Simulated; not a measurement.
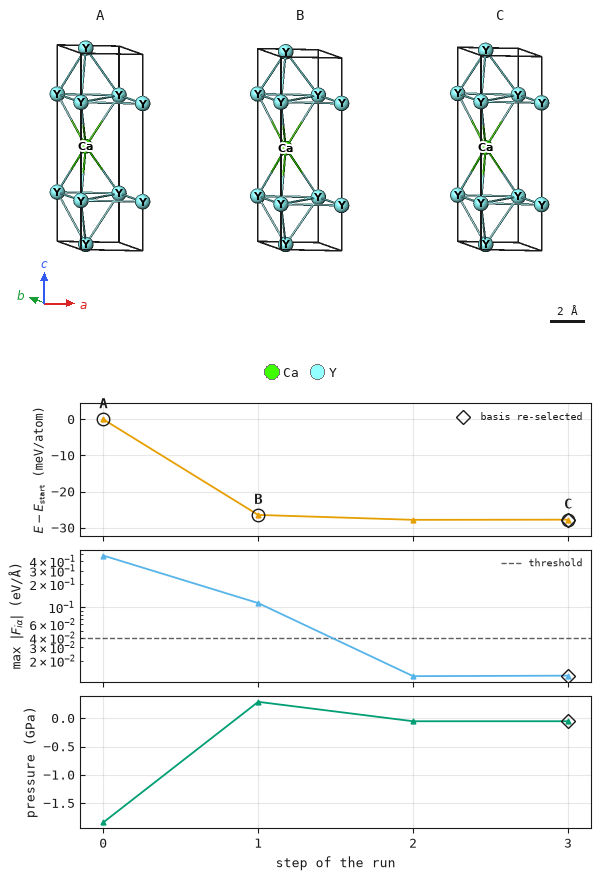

Frames of a relaxation of solid CaY3 (a generated structure, set up in P-6m2) (coarse preliminary run), marked on the history of the run. Style: ball-and-stick. Shown: the cell of the calculation, slightly off an axis.

Theory: DFT PBE, scalar-relativistic, plane waves, PAW. (plane-wave cutoff 420 eV; k-point mesh 6 × 6 × 2; occupations gaussian; smearing width 0.1 eV; no spin polarisation; cell and atoms relaxed; force threshold 0.04 eV/Å; at most 70 steps)

**What happens along the run?**

After 2 accepted moves (3 points after the start) the energy has fallen by 27.8 meV per atom. Largest force component: 0.48 eV/Å at the start, 0.013 eV/Å at the end. The pressure goes from −1.84 to −0.05 GPa. At 1 point the geometry stayed and the basis and grid were re-selected for the new cell (energy shift of less than 0.05 meV per atom at most each time). The largest moves relative to the cell, 0.14 Å, are those of Y atoms. Ca stays in place. The drawn cell changes as follows: a = b 3.739 → 3.674 Å (−1.7 %), c 11.919 → 11.785 Å (−1.1 %); the volume changes by −4.5 %. Among the contacts that change: Y–Y 3.680 → 3.517 Å, Ca–Y 3.680 → 3.746 Å, Y–Y 3.739 → 3.674 Å, Ca–Ca 3.739 → 3.674 Å. The space group stays P-6m2 (No. 187). From step 0 to 1: Y atoms move most (0.17 Å), volume −5.1 %, energy −26.4 meV per atom. From step 1 to 3: Y atoms move most (0.03 Å), volume +0.6 %, energy −1.3 meV per atom.

Cost: the PBE cell relaxation behind this (4 atoms in its input) needed 18 s (wall time) on one thread of Arm Neoverse V2, with a peak memory of 0.35 GiB. Launch command: `dft run input.yaml --threads 1 --pin off --max-ram 2560MiB --backend cpu --events-out ev --progress --plain --runs-dir out`. The host was shared, so the time is rough. The program was a development build.
